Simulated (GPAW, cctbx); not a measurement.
## Bonding in Na2CuAuI6 as X-rays see it

Aim: compute the bonding part of the density of Na2CuAuI6, find which reflections carry it, and see how it biases an ordinary refinement.

The cell comes from substitution in a known structure type and wasn't matched to any measured phase. All numbers below are calculated.

### 1. Relax the structure

The density hangs on the geometry, so cell and atoms are relaxed first, with the symmetry held. The cutoff is set higher than for the density because stress converges slowly with plane waves.

Settings: GPAW 26.7.0, PBE, 570 eV, 2×2×2 k-points, Fermi–Dirac width 0.05 eV, BFGS to 0.03 eV/Å.

```text
cell
1.0
     0.000000000    5.790500000    5.790500000
     5.790500000    0.000000000    5.790500000
     5.790500000    5.790500000    0.000000000
Au I Cu Na
1 6 1 2
Direct
0.000000000 0.000000000 0.000000000
0.735500000 0.735500000 0.264500000
0.735500000 0.264500000 0.735500000
0.264500000 0.735500000 0.264500000
0.264500000 0.735500000 0.735500000
0.264500000 0.264500000 0.735500000
0.735500000 0.264500000 0.264500000
0.500000000 0.500000000 0.500000000
0.250000000 0.250000000 0.250000000
0.750000000 0.750000000 0.750000000
```

```console
$ OMP_NUM_THREADS=1 mpirun -n 4 gpaw python run.py > gpaw.log
```

```text
BFGS:    0      -22.001576        0.695702
BFGS:    1      -22.043439        0.642500
BFGS:    2      -22.315453        0.216977
BFGS:    3      -22.317801        0.215603
BFGS:    4      -22.329510        0.191732
BFGS:    5      -22.346865        0.120838
BFGS:    6      -22.359656        0.088199
BFGS:    7      -22.363512        0.020332
cell  8.0350 8.0350 8.0350  60.00 60.00 60.00
volume 366.809 A^3, largest force 0.021 eV/A, largest stress 0.02 GPa
```

After 7 steps the volume has changed by -5.5 % and the energy by -0.362 eV; the largest stress left is 0.02 GPa. It took 2.4 min on 4 cores of Arm Neoverse V1 (shared host), peak memory 1.2 GiB.

Relaxed structure: Fm-3m (no. 225), a = 11.3632 Å, b = 11.3632 Å, c = 11.3632 Å, α = 90.00°, β = 90.00°, γ = 90.00°.

```
atom  mult.    x    y       z
 Au1      4    0    0       0
  I1     24    0    0  0.7462
 Cu1      4  1/2    0       0
 Na1      8  1/4  3/4     3/4
```

### 2. Density and charge transfer

X-rays see the whole electron density, so the PAW density is rebuilt with its core regions. Subtracting spherical free atoms from the same code cancels the cores and leaves the deformation density Δρ, the part due to bonding.

Settings: PBE, 450 eV, 3×3×3 k-points, Fermi–Dirac width 0.05 eV; primitive cell of 10 atoms.

```console
$ OMP_NUM_THREADS=1 mpirun -n 4 gpaw python run.py > gpaw.log
```

```text
|iter:   1|       0s |  -24.863443 | -0.12 |       |
|iter:   2|       1s |  -23.580733 | -1.46 | -1.16 |
|iter:   3|       2s |  -22.846436 | -1.84 | -1.27 |
...
|iter:   9|      10s |  -22.375690c| -5.52 | -3.14 |
|iter:  10|      11s |  -22.375709c| -6.07 | -3.51 |
|iter:  11|      12s |  -22.375709c| -7.47c| -4.42c|
```

```text
grid (80, 80, 80)  electrons 448.000  moved by bonding 1.631 e
deformation density beyond 0.5 A of the nuclei: max 0.050, min -0.251 e/A^3
atom        x       y       z   Voronoi charge  moment
Au1    0.0000  0.0000  0.0000      0.132       0.00
I 2    0.7462  0.7462  0.2538     -0.168       0.00
I 3    0.7462  0.2538  0.7462     -0.168       0.00
I 4    0.2538  0.7462  0.2538     -0.168       0.00
I 5    0.2538  0.7462  0.7462     -0.168       0.00
I 6    0.2538  0.2538  0.7462     -0.168       0.00
I 7    0.7462  0.2538  0.2538     -0.168       0.00
Cu8    0.5000  0.5000  0.5000      0.104       0.00
Na9    0.2500  0.2500  0.2500      0.386       0.00
Na10   0.7500  0.7500  0.7500      0.386       0.00
mean inner potential of superposed free atoms 11.866 V
total magnetic moment 0.000 muB
```

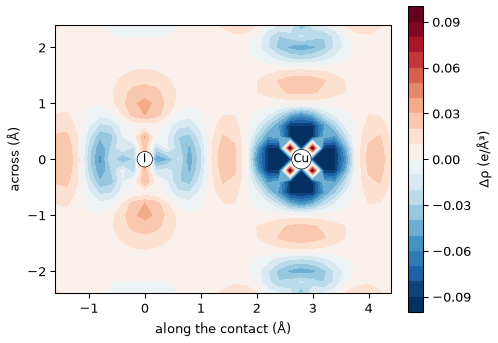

Deformation density in a plane through the shortest contact of the I atom at the origin; red gains electrons, blue loses them.

I gains most (-0.17 e) and Na loses most (+0.39 e), as electronegativity suggests. Such charges fall far short of formal ones, since overlapping free atoms already put density on their neighbours. Along the shortest contact from the I atom at the map's origin, I–Cu at 2.80 Å, Δρ is +0.03 e/Å³ at the midpoint: little piles up between the atoms. At the midpoints of other shortest contacts it is +0.03 (Au–I, 2.88 Å) e/Å³. Point values carry grid noise of about 0.01 e/Å³. The run needed 11 iterations, 23 s.

### 3. Structure factors

The Fourier components of Δρ, added to those of the free atoms, give the static X-ray structure factors; the Mott–Bethe relation turns them into the Fourier components V of the potential that fast electrons feel.

```text
static structure factors of the conventional cell: F in electrons, V (Mott-Bethe) in volts
   h  k  l      d  |F| table  |F| free   |F| DFT   change   |V| free  |V| DFT  change %
   1  1  1  6.5605   166.267   166.180   166.017   -0.162     0.443    0.465      4.9
   0  2  0  5.6816   733.746   733.461   734.411    0.949     3.532    3.436     -2.7
   0  2  2  4.0175    94.690    94.059    91.007   -3.052     0.147    0.301    104.6
   1  3  1  3.4261   193.608   193.729   193.738    0.008     0.602    0.602     -0.1
   2  2  2  3.2803   777.684   778.836   780.124    1.287     4.965    4.921     -0.9
   0  4  0  2.8408  1496.427  1496.264  1495.141   -1.123     7.406    7.435      0.4
   1  3  3  2.6069   217.508   217.937   217.988    0.051     0.698    0.697     -0.2
   0  4  2  2.5409   636.852   636.601   635.798   -0.803     2.621    2.637      0.6
   2  4  2  2.3195    89.140    87.818    88.240    0.422     0.121    0.114     -5.9
   3  3  3  2.1868   239.809   240.346   240.417    0.071     0.764    0.763     -0.1
   1  5  1  2.1868   115.336   115.786   115.749   -0.037     0.196    0.196      0.3
   0  4  4  2.0087  1343.732  1343.123  1341.643   -1.480     5.609    5.628      0.3
   1  5  3  1.9207   142.151   142.573   142.629    0.057     0.311    0.310     -0.2
   2  4  4  1.8939   579.848   579.455   578.516   -0.939     2.074    2.085      0.5
```

The largest X-ray change is -3.05 e on 022, 3.2 % of |F|. For electrons V goes as (Z − F)/g², so a change of F counts against Z − F, which is small at low angle and wherever the atoms' terms cancel: |V| of 022 moves by +104.6 % (0.15 to 0.30 V) against -3.2 % in |F|. The last three rows still change by up to 1.48 e; the table stops while the angles are still low. The tabulated Hartree–Fock atoms differ from the free DFT atoms by up to 1.32 e, so the choice of reference atom matters too.

### 4. The functional ladder

The same geometry is run with other functionals, to see whether the bonding signal is larger than the spread between approximations. Free atoms are LDA for LDA and PBE otherwise; meta-GGAs and hybrids keep PBE cores. Any other changed setting is in the row's label.

```
 run  ΔF 022 (e)  ΔF 044 (e)  ΔF 222 (e)  q(I) (e)  moved (e)  time
 PBE      -3.052      -1.480      +1.287    -0.168      1.631  23 s
 LDA      -2.917      -1.415      +0.952    -0.156      1.577  21 s
SCAN      -3.055      -1.383      +1.292    -0.173      1.735  47 s
```

At the base's settings ΔF(022) spans -3.055 to -2.917 e, a spread of 5 % of the PBE value; over the three listed reflections the spread is at most 26 %, so the sign holds and the size hangs on the functional. Times are from shared hosts.

### 5. Refining ordinary atoms against data with bonding

Routine crystallography fits spherical atoms. To see the bias, intensities are simulated from tabulated atoms plus the DFT change ΔF, so that bonding alone can misfit (16864 reflections of the full sphere, merged to the counts below, to 0.45 Å, 0.5 % proportional noise plus counting noise, assumed isotropic U as listed, Δρ smeared by the mean U) and refined with cctbx over different ranges.

```
                    range  data      R1  GooF  U Au1 (true 0.0051)  U I1 (true 0.006)  U Cu1 (true 0.0076)  U Na1 (true 0.0102)  largest shift (Å)  Δρ max, min (e/Å³)
                 all data   482  0.0030  1.03               0.0051             0.0060               0.0076               0.0102             0.0000         0.33, -0.29
 low resolution, d > 0.84    95  0.0021  1.07               0.0051             0.0060               0.0078               0.0104             0.0001         0.15, -0.11
     high order, d < 0.75   355  0.0036  1.02               0.0051             0.0060               0.0076               0.0102             0.0000         0.24, -0.25
occupancies free, d > 0.7   149  0.0020  1.01               0.0051             0.0060               0.0074               0.0099             0.0000         0.18, -0.10
```

With all data GooF is 1.03, so at this noise the bonding hardly shows; the top residual peak lies 1.36 Å from I and 1.44 Å from Cu, between them. No U is off by more than 3 s.u. at low resolution. With Au1 held at 1 and the scale free, the other occupancies refine to I1 1.000(0.001), Cu1 0.995(0.002) and Na1 0.992(0.004), within three s.u. of full.

### 6. Answer

Bonding moves 1.63 e in the primitive cell of Na2CuAuI6 and changes the structure factors of the conventional cell in the table above by at most 3.05 e (022, 3.2 %). The shortest bond, I–Cu, has Δρ = +0.03 e/Å³ at its midpoint. At the base's settings ΔF(022) spans -3.055 to -2.917 e, a spread of 5 % of the PBE value; over the three listed reflections the spread is at most 26 %, so the sign holds and the size hangs on the functional. With all data GooF is 1.03, so at this noise the bonding hardly shows. Limits: static density, frozen cores, no spin–orbit coupling.

[Outputs are excerpts: Python notices, other lines and further rows are left out; steps that failed or that the build refused (PBEsol, TPSS) are not shown.]

[Logs are printed without paths, hosts, clocks, repeated set-up lines and the standing remarks that a program may print on its own settings, such as how far it seeks lower states.]
